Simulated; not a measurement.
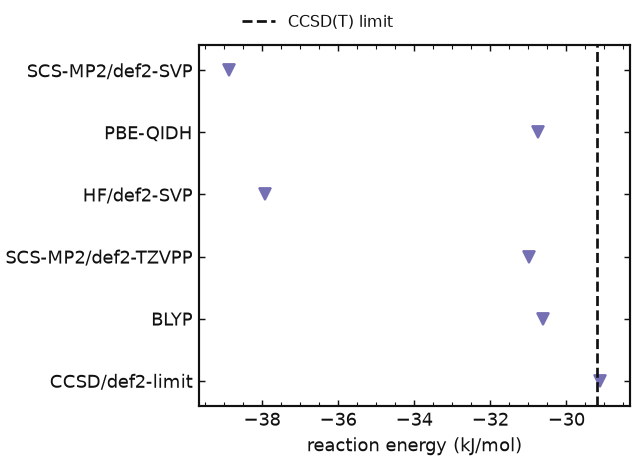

Electronic reaction energy of SiHTeCl₃ (Cl[Si](Cl)(Cl)[TeH]) + PH₃S (PS) → SiHSCl₃ (S[Si](Cl)(Cl)Cl) + PH₃Te (P[TeH]) (SMILES in brackets) at several levels (functionals in def2-TZVPP unless a basis is named), isolated molecules at PBE0-D4 triple-zeta geometries, minima by their frequencies, no zero-point or thermal terms. The line is frozen-core CCSD(T) at the basis limit (MP2 extrapolated from triple and quadruple zeta, plus CCSD(T) less MP2 in a smaller set). PBE-QIDH holds a correlation term that converges slowly with the basis, so part of the distance to the limit is basis error. No dispersion term is added to PBE-QIDH. The distance of SCS-MP2/def2-SVP, HF/def2-SVP and SCS-MP2/def2-TZVPP to the limit includes basis error. Core potentials past Kr.

**What range do the values span, the line included?**

From −38.9 kJ/mol (SCS-MP2/def2-SVP) to −29.1 kJ/mol (CCSD/def2-limit).

**Give the values.**

| level | kJ/mol | less CCSD(T) limit |
| --- | --- | --- |
| SCS-MP2/def2-SVP | −38.9 | −9.7 |
| PBE-QIDH | −30.7 | −1.6 |
| HF/def2-SVP | −37.9 | −8.7 |
| SCS-MP2/def2-TZVPP | −31.0 | −1.8 |
| BLYP | −30.6 | −1.4 |
| CCSD/def2-limit | −29.1 | 0.1 |
| CCSD(T) limit | −29.2 | 0.0 |

Caveats: outer-core shells are correlated without core-valence functions, which makes the correlated values less sure; spin-orbit coupling is left out, and with Te it can shift these values.
